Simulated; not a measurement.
# Calculations on C4H12ClGa

Part 1: Relaxation

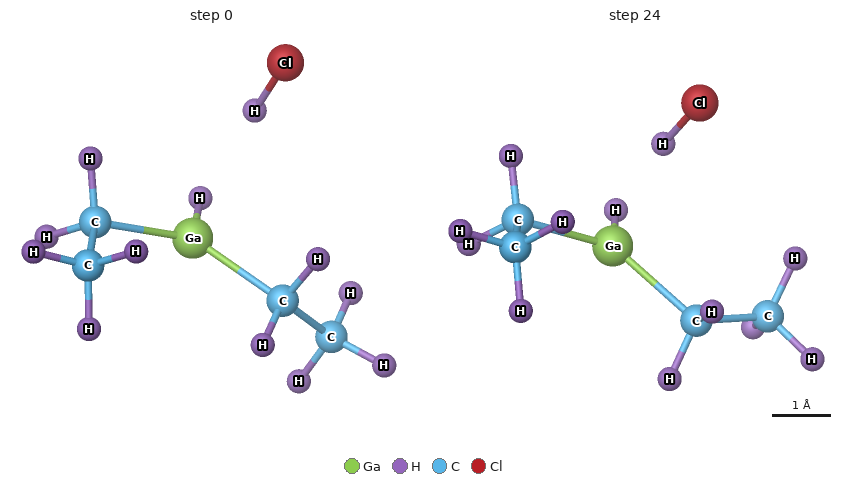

The structure of C$_{4}$H$_{12}$ClGa before (left) and after (right) a relaxation, at one scale.

A ball-and-stick model, seen at a tilt.

The run was meant to prepare an end point of a later path (reaction) calculation, from a guessed geometry; whether the relaxed structure still is that end point isn't judged here.

These are results of RKS PBE/def2-SVP, not measurements.

Input
```yaml
crystal:
  periodic: [false, false, false]
  atoms:
    - { symbol: Ga, position_ang: [-0.021011, 0.15912, -0.097785] }
    - { symbol: H, position_ang: [-0.096723, 0.282587, 1.479773] }
    - { symbol: C, position_ang: [1.801568, 0.072612, -0.900937] }
    - { symbol: H, position_ang: [2.015606, -1.019385, -0.970537] }
    - { symbol: H, position_ang: [1.761349, 0.434179, -1.951867] }
    - { symbol: C, position_ang: [2.90485, 0.781408, -0.105255] }
    - { symbol: H, position_ang: [3.914319, 0.608227, -0.534619] }
    - { symbol: H, position_ang: [2.753351, 1.880738, -0.076124] }
    - { symbol: H, position_ang: [2.939181, 0.436938, 0.949369] }
    - { symbol: C, position_ang: [-1.735376, 0.104705, -1.099504] }
    - { symbol: H, position_ang: [-2.280928, -0.786657, -0.715098] }
    - { symbol: H, position_ang: [-2.344626, 0.973753, -0.763987] }
    - { symbol: C, position_ang: [-1.621368, 0.066679, -2.62799] }
    - { symbol: H, position_ang: [-2.612828, -0.013378, -3.123076] }
    - { symbol: H, position_ang: [-1.135705, 0.981006, -3.028768] }
    - { symbol: H, position_ang: [-1.015195, -0.795199, -2.976904] }
    - { symbol: Cl, position_ang: [0.159588, -2.820464, 1.604954] }
    - { symbol: H, position_ang: [0.085048, -1.51327, 1.914556] }
basis:
  gaussian: { orbitals: def2-SVP }
hamiltonian:
  xc: pbe
relax:
  f_tol: 0.03
  max_steps: 50
output:
  orbitals: {}
```

Launched with:
```bash
dft run input.yaml --threads 4 --pin off --max-ram 5120MiB --backend cpu --events-out ev --progress --plain --runs-dir out
```

> Summarise the run.

The atom that moves furthest after the best rigid fit is H8 (1.17 Å). By element the largest moves are H 1.17 Å, Cl 0.71 Å, C 0.43 Å, Ga 0.15 Å. Among the contacts that change: Ga1–Cl17 3.437 → 2.900 Å, Ga1–H18 2.619 → 2.222 Å, Ga1–H2 1.584 → 1.648 Å, Cl17–H18 1.345 → 1.363 Å. Among the angles between lasting bonds that change: C3–Ga1–C10 125.8° → 129.7°, Ga1–C3–H5 109.5° → 106.1°, Ga1–C3–H4 104.1° → 107.2°. Among other motions, groups turn about Ga1–C3 by about 45°. The energy falls by 0.100 eV in 23 accepted moves (24 points after the start). Largest force component: 0.79 eV/Å at the start, 0.016 eV/Å at the end. The line search rejected the trial step at point 2 of the run, counted from 0. The run took 99 s on 4 threads of Intel(R) Xeon(R) Platinum 8259CL CPU @ 2.50GHz (Skylake/Cascade Lake), on a shared host, peak memory 0.29 GiB.

Part 2: Relaxation

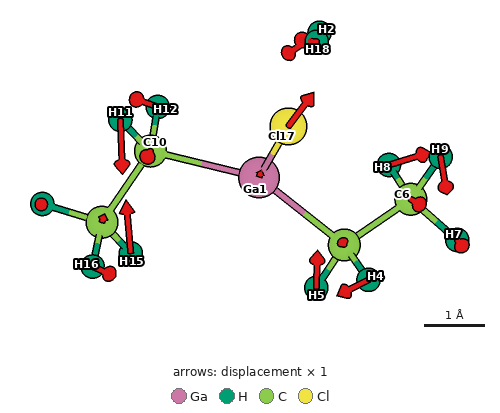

This is a relaxation of C4H12ClGa. The starting structure is drawn; red arrows show the displacements, at their true length. The two geometries are superimposed by the best rigid fit.

A ball-and-stick model, seen at a tilt.

The run was meant to prepare an end point of a later path (reaction) calculation, from a guessed geometry; whether the relaxed structure still is that end point isn't judged here.

Method: RKS PBE/def2-SVP.

Input file:
```yaml
crystal:
  periodic: [false, false, false]
  atoms:
    - { symbol: Ga, position_ang: [0.190536, -0.770111, -0.532155] }
    - { symbol: H, position_ang: [0.023413, 0.508666, 1.919585] }
    - { symbol: C, position_ang: [2.032148, -0.184214, -1.001743] }
    - { symbol: H, position_ang: [2.621634, -1.110079, -1.171736] }
    - { symbol: H, position_ang: [1.979595, 0.345902, -1.976877] }
    - { symbol: C, position_ang: [2.715226, 0.697219, 0.056779] }
    - { symbol: H, position_ang: [3.745394, 0.975833, -0.252775] }
    - { symbol: H, position_ang: [2.166129, 1.645993, 0.231212] }
    - { symbol: H, position_ang: [2.799284, 0.183349, 1.036163] }
    - { symbol: C, position_ang: [-1.609781, -0.139858, -1.100456] }
    - { symbol: H, position_ang: [-2.347118, -0.876682, -0.721135] }
    - { symbol: H, position_ang: [-1.800194, 0.805227, -0.544558] }
    - { symbol: C, position_ang: [-1.763509, 0.084232, -2.611828] }
    - { symbol: H, position_ang: [-2.780939, 0.448168, -2.869954] }
    - { symbol: H, position_ang: [-1.045442, 0.835566, -3.00233] }
    - { symbol: H, position_ang: [-1.602059, -0.849629, -3.189861] }
    - { symbol: Cl, position_ang: [0.133509, -2.550736, 0.812793] }
    - { symbol: H, position_ang: [0.013273, -0.215245, 1.895077] }
basis:
  gaussian: { orbitals: def2-SVP }
hamiltonian:
  xc: pbe
relax:
  f_tol: 0.03
  max_steps: 50
```

Launched with:
```bash
dft run input.yaml --threads 4 --pin off --max-ram 5120MiB --backend cpu --events-out ev --progress --plain --runs-dir out
```

Question: Which element moves most?

Answer: Hydrogen: up to 1.49 Å, against 0.88 Å for chlorine.

Question: What happened in the run?

Answer: The energy falls by 13.0 kJ/mol in 25 geometry steps. The largest force component goes from 1.9 to 0.021 eV/Å. The forces were under the threshold at step 3 (counted from 0), but the run went on from there. The largest move after the best rigid fit is that of H2, 1.49 Å. By element the largest moves are H 1.49 Å, Cl 0.88 Å, C 0.59 Å, Ga 0.15 Å. Near-neighbour distances that change, for instance: H2–H18 0.724 → 0.771 Å, Ga1–Cl17 2.232 → 2.208 Å, Ga1–C10 1.990 → 1.986 Å. Among other motions, groups turn about Ga1–C3 by about 55°, Ga1–C10 by about 50°.

Limits of the set-up: the start holds two separate molecules, 2.5 Å apart at their closest, whose relative position is a soft coordinate and is computed without a dispersion correction.

Part 3: Path

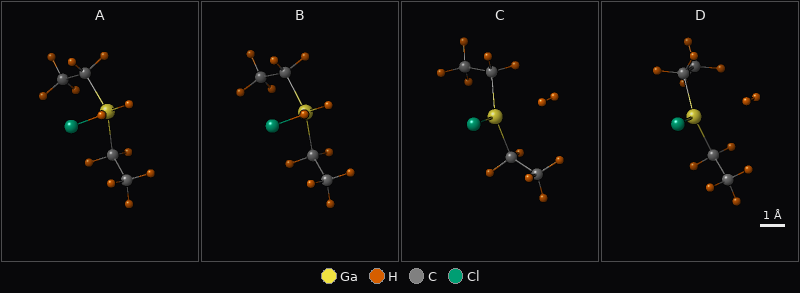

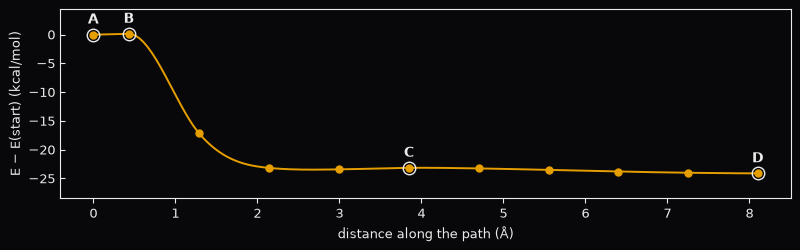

A nudged-elastic-band calculation for C4H12ClGa. Images are numbered from 0 (start) to 10 (end). Frames A to D are images 0, 1, 5, 10. A ball-and-stick model, seen from a free direction.

Level of theory: RKS PBE/def2-SVP. Settings: 9 movable images; climbing image; force threshold 0.05 eV/Å; iteration limit 48; starting path through a guess of the saddle point.

> Describe the mechanism and the energy profile.

Breaking: Cl–H (1.36 → 3.09 Å), Ga–H (1.65 → 2.83 Å). Forming: Cl–Ga (2.90 → 2.21 Å), H–H (1.50 → 0.77 Å). The highest point, image 1, lies 0.1 kcal/mol above the start and 24.2 kcal/mol above the end; the end is at −24.1 kcal/mol relative to the start. The band converged in 25 iterations. The largest component of the band force went from 15 to 0.035 eV/Å. The climbing image converged on the top of the path. Its vibrational analysis gives one imaginary mode (148i cm⁻¹), as a transition state must have. So low a barrier is close to what the force threshold can resolve.

The run took 14 min on 4 threads of Intel(R) Xeon(R) Platinum 8259CL CPU @ 2.50GHz (Skylake/Cascade Lake), with other jobs on the host, peak memory 0.3 GiB.
